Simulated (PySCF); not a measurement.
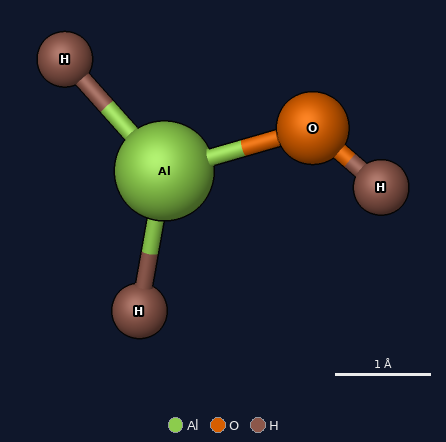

The starting structure (ball-and-stick view, seen at a tilt). Sticks mark near contacts. Bond lengths as drawn: Al–H 1.58 to 1.59 Å, Al–O 1.70 Å and H–O 0.96 Å.

Geometry relaxation of AlH₃O

The run: geometry relaxation of AlH₃O. Method and program: RKS PBE0-D4/def2-TZVP, density fitting (PySCF 2.14.0).

## The program's output
```
relax step 1: E = -8689.528952 eV, largest force component 0.4019 eV/A
relax step 2: E = -8689.550757 eV, largest force component 0.1039 eV/A
relax step 3: E = -8689.549116 eV, largest force component 0.1024 eV/A
relax step 4: E = -8689.552146 eV, largest force component 0.1460 eV/A
relax step 5: E = -8689.552301 eV, largest force component 0.0385 eV/A
relax step 6: E = -8689.552337 eV, largest force component 0.0052 eV/A
```

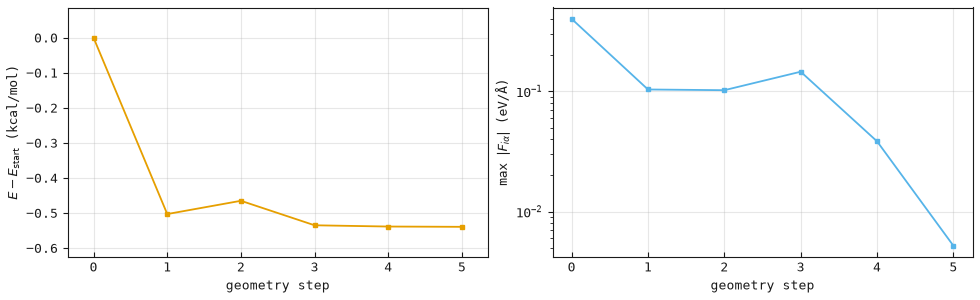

Progress of the relaxation, step by step (the first geometry is step 0 here and step 1 in the log).

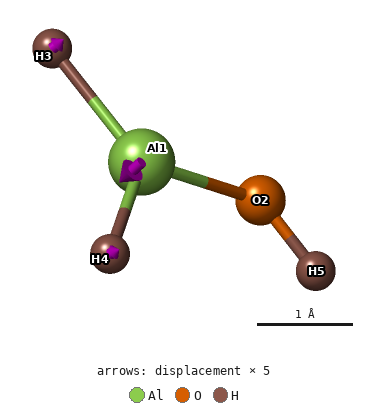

The starting structure with the displacements as pink arrows, magnified 5 times (ball-and-stick view, seen at a tilt). The two geometries are laid on each other by the best rigid fit. After 5 geometry steps the energy has fallen by 0.54 kcal/mol. The largest force component goes from 0.4 to 0.0052 eV/Å. Al1 moves most after the best rigid fit: 0.074 Å. Largest moves by element: Al 0.074 Å, H 0.033 Å, O 0.011 Å. Distances before and after: Al1–O2 1.703 → 1.696 Å, Al1–H4 1.590 → 1.585 Å, Al1–H3 1.582 → 1.577 Å. (Atoms are counted from 1 in the order of the input.)

```
Total energy -8689.552337 eV, <S^2> 0.0000
```

## Trajectory as extended XYZ (Å, eV, eV/Å), 6 frames, from step=1 to step=6
```
5
Properties=species:S:1:pos:R:3:forces:R:3 step=1 energy=-8689.52895
Al    0.5574   -1.1475   -0.7400    0.1677  -0.4019  -0.2136
O     1.4984   -0.5236   -2.0152   -0.1692   0.0395   0.1807
H    -0.9178   -1.5816   -1.1105    0.0063   0.1721   0.0359
H     1.2471   -1.5133    0.6449   -0.0400   0.1707  -0.0036
H     2.4196   -0.2938   -1.9099    0.0347   0.0182   0.0019
5
Properties=species:S:1:pos:R:3:forces:R:3 step=2 energy=-8689.55076
Al    0.5743   -1.2137   -0.7498    0.0019  -0.0722   0.0023
O     1.4999   -0.5471   -2.0000    0.1039   0.1008  -0.0543
H    -0.9241   -1.5470   -1.1095   -0.0109   0.0103   0.0066
H     1.2397   -1.4984    0.6585    0.0016   0.0207   0.0289
H     2.4109   -0.2650   -1.9191   -0.0961  -0.0609   0.0164
5
Properties=species:S:1:pos:R:3:forces:R:3 step=3 energy=-8689.54912
Al    0.5743   -1.2221   -0.7730   -0.0541   0.0219   0.0284
O     1.4974   -0.5326   -2.0224    0.0371  -0.0315   0.1024
H    -0.9361   -1.5381   -1.1015    0.0147  -0.0099  -0.0133
H     1.2540   -1.4842    0.6374   -0.0041  -0.0060  -0.0329
H     2.4145   -0.3122   -1.8592    0.0070   0.0247  -0.0851
5
Properties=species:S:1:pos:R:3:forces:R:3 step=4 energy=-8689.55215
Al    0.5742   -1.2218   -0.7586    0.0119   0.0169  -0.0179
O     1.5033   -0.5340   -2.0004   -0.1460  -0.0474   0.0017
H    -0.9293   -1.5393   -1.1147    0.0070  -0.0004   0.0008
H     1.2373   -1.4997    0.6542   -0.0009  -0.0023  -0.0022
H     2.4223   -0.3007   -1.9021    0.1285   0.0324   0.0171
5
Properties=species:S:1:pos:R:3:forces:R:3 step=5 energy=-8689.55230
Al    0.5749   -1.2201   -0.7584   -0.0013  -0.0167   0.0195
O     1.5033   -0.5441   -2.0046    0.0385   0.0200  -0.0175
H    -0.9271   -1.5427   -1.1125   -0.0074   0.0012  -0.0013
H     1.2381   -1.4924    0.6555   -0.0013   0.0038  -0.0013
H     2.4242   -0.3061   -1.9074   -0.0282  -0.0095   0.0003
5
Properties=species:S:1:pos:R:3:forces:R:3 step=6 energy=-8689.55234
Al    0.5757   -1.2233   -0.7595   -0.0052  -0.0013  -0.0022
O     1.5047   -0.5455   -2.0057    0.0043   0.0009  -0.0003
H    -0.9281   -1.5417   -1.1129    0.0038   0.0008   0.0005
H     1.2390   -1.4961    0.6538    0.0014   0.0001   0.0019
H     2.4259   -0.3110   -1.9056   -0.0039  -0.0017  -0.0002
```

The run was set up as follows.

## Input
```python
import json, numpy as np
from pyscf import gto, scf, dft, mp, cc
EV, BOHR = 27.211386245988, 0.529177210903
mol = gto.M(atom="""
Al 0.557449 -1.147548 -0.740010
O 1.498358 -0.523559 -2.015193
H -0.917786 -1.581625 -1.110462
H 1.247136 -1.513273 0.644872
H 2.419630 -0.293809 -1.909892
""", basis="def2-tzvp", charge=0, spin=0, max_memory=8670, verbose=0)
def mean_field(mol, dm=None):
    mf = dft.RKS(mol, xc="pbe0").density_fit()
    mf.conv_tol = 1e-9; mf.grids.level = 4
    mf.kernel(dm0=dm)
    if not mf.converged: mf = mf.newton().run(mf.mo_coeff, mf.mo_occ)
    assert mf.converged
    return mf
def d4(mol):
    from pyscf.dispersion.dftd4 import DFTD4Dispersion
    real = gto.M(atom=[(mol.atom_pure_symbol(i), mol.atom_coord(i)) for i in range(5)], unit='B', charge=mol.charge, spin=None, basis='def2-svp', verbose=0)
    r = DFTD4Dispersion(real, xc="pbe0", atm=True).get_dispersion(grad=True); return r["energy"], r["gradient"]
def energy_and_gradient(mol, dm=None):
    mf = mean_field(mol, dm); e, g = d4(mol)
    return mf, (mf.e_tot + e) * EV, (mf.nuc_grad_method().kernel()[:5] + g) * EV / BOHR
out = {}
# rational-function steps on a BFGS-updated Hessian; the first Hessian (eV/A^2) comes from GFN2-xTB
H = np.load("h0.npy"); x = mol.atom_coords(unit="A").ravel(); dm = old = None; trust = 0.2; steps = []
for it in range(90):
    mol.set_geom_(x.reshape(-1, 3), unit="A"); mf, e, g = energy_and_gradient(mol, dm); g = g.ravel(); dm = mf.make_rdm1()
    print(f"relax step {it + 1}: E = {e:.6f} eV, largest force component {abs(g).max():.4f} eV/A", flush=True); steps.append([e, x.reshape(-1, 3).tolist(), (-g).reshape(-1, 3).tolist()])
    if abs(g).max() < 0.008: out['converged'] = True; break
    if old is not None:
        s, z = x - old[0], g - old[1]
        if s @ z > 1e-8: H = H + np.outer(z, z) / (s @ z) - np.outer(H @ s, H @ s) / (s @ H @ s)
        trust = max(0.03, trust / 2) if e > old[2] + 1e-4 else min(0.35, trust * 1.3)
    w, V = np.linalg.eigh(H); w = np.maximum(abs(w), 0.08); f = V.T @ g; M = np.diag(np.append(w, 0.0)); M[-1, :-1] = M[:-1, -1] = f
    dx = V @ (-f / (w - np.linalg.eigvalsh(M)[0])); big = np.linalg.norm(dx.reshape(-1, 3), axis=1).max(); dx *= min(1, trust / big)
    old = (x, g, e); x = x + dx
out.update(energy=e, forces=steps[-1][2], positions=steps[-1][1], steps=steps)
out['s2'] = mf.spin_square()[0]; out['nelec'] = mol.nelec
print(f"Total energy {out['energy']:.6f} eV, <S^2> {out['s2']:.4f}")
json.dump(out, open("out.json", "w"), default=float)
```

Launch command:
```bash
OMP_NUM_THREADS=4 python run.py
```

## Key numbers

- outcome: converged
- total energy: −8689.5523 eV
- largest force (length of the vector) at the end: 0.006 eV/Å
- hardware: 4 threads of Arm Neoverse V2, 23 GiB of memory available, shared host
- wall time: 10 s (CPU time 33 s)
- peak memory: 0.84 GiB
